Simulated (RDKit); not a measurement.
# C2H4O (ethenol) at 3 levels

We compute a comparison of 3 runs (MMFF94, UFF, extended Hückel) of C2H4O (ethenol). 

The results are computed with RDKit 2026.09.1.

1 further run of the same task is left out (set aside as unsound or not needed).

## (1) The structure to begin with

The species is C2H4O (7 atoms), meant as a singlet with charge 0. As SMILES, `C=CO`. Geometry: relaxed at GFN2-xTB. This is one conformer, not always the lowest.

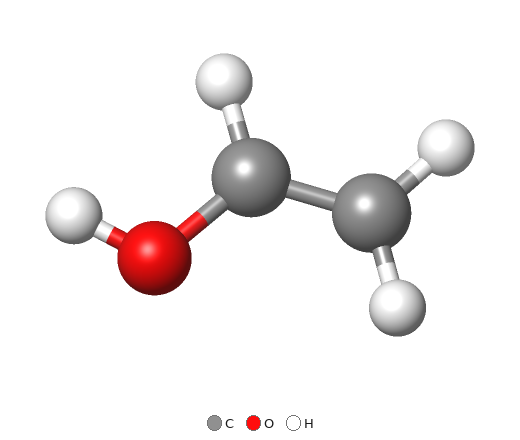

The structure, seen from a chosen angle (carbon grey, oxygen red, hydrogen white).

## (2) The energy at MMFF94 (run 1)

mol.sdf

```

     RDKit          3D

  7  6  0  0  0  0  0  0  0  0999 V2000
   -0.8574    0.3119   -0.4885 C   0  0  0  0  0  0  0  0  0  0  0  0
    0.1794    0.0551    0.2893 C   0  0  0  0  0  0  0  0  0  0  0  0
    1.1309   -0.8625   -0.0442 O   0  0  0  0  0  0  0  0  0  0  0  0
   -0.9860   -0.2016   -1.4235 H   0  0  0  0  0  0  0  0  0  0  0  0
   -1.5934    1.0380   -0.2036 H   0  0  0  0  0  0  0  0  0  0  0  0
    0.3175    0.5680    1.2352 H   0  0  0  0  0  0  0  0  0  0  0  0
    1.8092   -0.9088    0.6354 H   0  0  0  0  0  0  0  0  0  0  0  0
  2  1  2  0
  3  2  1  0
  4  1  1  0
  5  1  1  0
  6  2  1  0
  7  3  1  0
M  END
$$$$
```

job.py

```python
import json
import numpy as np
from rdkit import Chem
from rdkit.Chem import AllChem

mol = Chem.MolFromMolFile("mol.sdf", removeHs=False)
symbols = [a.GetSymbol() for a in mol.GetAtoms()]
start = mol.GetConformer().GetPositions().copy()

props = AllChem.MMFFGetMoleculeProperties(mol, mmffVariant="MMFF94")
ff = AllChem.MMFFGetMoleculeForceField(mol, props)
e = ff.CalcEnergy()
g = np.array(ff.CalcGrad()).reshape(-1, 3)
print(f"MMFF94 energy {e:.5f} kcal/mol, gradient norm {np.linalg.norm(g):.4f} kcal/mol/angstrom")
print("atom  type  charge   gradient")
for i, a in enumerate(symbols):
    print(f"{a:<2}{i + 1:<3} {props.GetMMFFAtomType(i):4d} {props.GetMMFFPartialCharge(i):8.4f}  " + " ".join(f"{c:9.4f}" for c in g[i]))
names = ["Bond", "Angle", "StretchBend", "Oop", "Torsion", "VdW", "Ele"]
terms = []
for name in names:
    for other in names:
        getattr(props, f"SetMMFF{other}Term")(other == name)
    terms.append(AllChem.MMFFGetMoleculeForceField(mol, props).CalcEnergy())
    print(f"{name:<12} {terms[-1]:11.5f} kcal/mol")
json.dump(dict(symbols=symbols, start=start.tolist(), energy=e, gradient=g.tolist(), charges_other=[props.GetMMFFPartialCharge(i) for i in range(len(symbols))], atom_types=[str(props.GetMMFFAtomType(i)) for i in range(len(symbols))], energy_term_names=names, energy_terms=terms), open("results.json", "w"))
```

On the command line:

```bash
python job.py
```

What it wrote:

```text
MMFF94 energy 1.99558 kcal/mol, gradient norm 31.6716 kcal/mol/angstrom
atom  type  charge   gradient
C 1      2  -0.3000     3.9438    1.1508    6.1818
C 2      2  -0.0733   -10.4359   -0.7216  -13.0032
O 3      6  -0.5267    10.8182    0.5698   12.9777
H 4      5   0.1500     0.8627    3.8632    6.9143
H 5      5   0.1500     6.4492   -5.9800   -1.8623
H 6      5   0.1500    -4.8706    4.0502    0.8018
H 7     29   0.4500    -6.7674   -2.9324  -12.0102
Bond             0.28434 kcal/mol
Angle            1.14552 kcal/mol
StretchBend     -0.14836 kcal/mol
Oop              0.00000 kcal/mol
Torsion          0.67229 kcal/mol
VdW              0.45738 kcal/mol
Ele             -0.41560 kcal/mol
```

It took 0.2 s on 1 thread of Arm Neoverse V1, shared host.

## (3) A single-point energy at UFF (run 2)

mol.sdf is that of step 2.

ff.py

```python
# UFF energy with RDKit
import json
import numpy as np
from rdkit import Chem
from rdkit.Chem import AllChem

m = Chem.MolFromMolFile("mol.sdf", removeHs=False)
symbols = [a.GetSymbol() for a in m.GetAtoms()]
start = m.GetConformer().GetPositions().copy()

ff = AllChem.UFFGetMoleculeForceField(m)
e = ff.CalcEnergy()
g = np.array(ff.CalcGrad()).reshape(-1, 3)
print(f"UFF energy {e:.5f} kcal/mol, gradient norm {np.linalg.norm(g):.4f} kcal/mol/angstrom")
json.dump(dict(symbols=symbols, start=start.tolist(), energy=e, gradient=g.tolist()), open("results.json", "w"))
```

On the command line:

```bash
python ff.py
```

What it wrote:

```text
UFF energy 5.25290 kcal/mol, gradient norm 80.6351 kcal/mol/angstrom
```

Wall time 0.2 s (1 thread of Arm Neoverse V1, shared host).

## (4) The charge distribution at extended Hückel (run 3)

mol.xyz

```xyz
7

C     -0.857450     0.311930    -0.488530
C      0.179400     0.055130     0.289310
O      1.130860    -0.862530    -0.044230
H     -0.986050    -0.201620    -1.423520
H     -1.593440     1.037950    -0.203580
H      0.317530     0.567970     1.235200
H      1.809150    -0.908830     0.635360
```

run.py

```python
import json
import numpy as np
from rdkit import Chem
from rdkit.Chem import AllChem
from rdkit.Chem import rdDetermineBonds
from rdkit.Chem import rdEHTTools

molecule = Chem.MolFromXYZFile("mol.xyz")
symbols = [a.GetSymbol() for a in molecule.GetAtoms()]
start = molecule.GetConformer().GetPositions().copy()

ok, res = rdEHTTools.RunMol(molecule, keepOverlapAndHamiltonianMatrices=True)
if not ok:
    raise RuntimeError("the extended Hueckel run failed")
eps = np.array(res.GetOrbitalEnergies())
nel = res.numElectrons
homo = (nel + 1) // 2 - 1
print(f"{res.numOrbitals} orbitals, {nel} valence electrons, sum of one-electron energies {res.totalEnergy:.4f} eV")
for i in range(max(0, homo - 8), min(len(eps), homo + 6)):
    print(f"{i + 1:4d} {eps[i]:10.4f} eV", "(HOMO)" if i == homo else "(LUMO)" if i == homo + 1 else "")
q = np.array(res.GetAtomicCharges())
print("Mulliken charges:", " ".join(f"{a}{i + 1}={c:+.3f}" for i, (a, c) in enumerate(zip(symbols, q))))
op = res.GetReducedOverlapPopulationMatrix()
pairs = [(k, i, op[i * (i + 1) // 2 + k]) for i in range(len(symbols)) for k in range(i) if abs(op[i * (i + 1) // 2 + k]) > 0.1]
print("reduced overlap populations above 0.1")
for k, i, p in pairs:
    print(f"  {symbols[k]}{k + 1}-{symbols[i]}{i + 1} {p:7.3f}")
json.dump(dict(symbols=symbols, start=start.tolist(), energy=res.totalEnergy * 23.060548, homo=eps[homo], lumo=eps[homo + 1] if homo + 1 < len(eps) else None, orbital_energies=eps.round(4).tolist(), charges_mulliken=q.tolist(), bond_orders=[[k + 1, i + 1, round(p, 4)] for k, i, p in pairs], nel=nel), open("results.json", "w"))
```

On the command line:

```bash
python run.py
```

What it wrote:

```text
!!! Warning !!! Distance between atoms 7 and 3 (0.961282 A) is suspicious.
16 orbitals, 18 valence electrons, sum of one-electron energies -341.1794 eV
   1   -34.6698 eV
   2   -26.0665 eV
   3   -19.9082 eV
   4   -17.0607 eV
   5   -15.4884 eV
   6   -15.2920 eV
   7   -15.1574 eV
   8   -14.2291 eV
   9   -12.7176 eV (HOMO)
  10    -7.5804 eV (LUMO)
  11     0.3944 eV
  12     5.7751 eV
  13    10.9663 eV
  14    17.3235 eV
Mulliken charges: C1=-0.269 C2=+0.450 O3=-0.730 H4=+0.050 H5=+0.051 H6=+0.031 H7=+0.417
reduced overlap populations above 0.1
  C1-C2   1.308
  C2-O3   0.647
  C1-H4   0.791
  C1-H5   0.796
  C2-H6   0.798
  O3-H7   0.620
```

It took 0.2 s on 1 thread of Arm Neoverse V1, shared host.

Atomic charges (e):

```csv
atom,Mulliken
C1,-0.269
C2,+0.450
O3,-0.730
H4,+0.050
H5,+0.051
H6,+0.031
H7,+0.417
```

## (5) All runs side by side

```csv
run,level,task,energy (Eh),largest force (eV/Å),wall time
1,MMFF94,energy,0.003180,0.733,0.2 s
2,UFF,energy,0.008371,2.726,0.2 s
3,extended Hückel,properties,-12.538111,–,0.2 s
```

## (6) Results

| quantity | value |
| --- | --- |
| run 3: sum of orbital energies | -12.53811 Eh |
| run 3: HOMO energy | -12.72 eV |
| run 3: LUMO energy | -7.58 eV |
| run 3: HOMO–LUMO gap | 5.14 eV |

**Reading.** Force-field and semi-empirical energies have zeros of their own, so their totals don't compare. All runs together took 0.6 s, the longest 0.2 s.
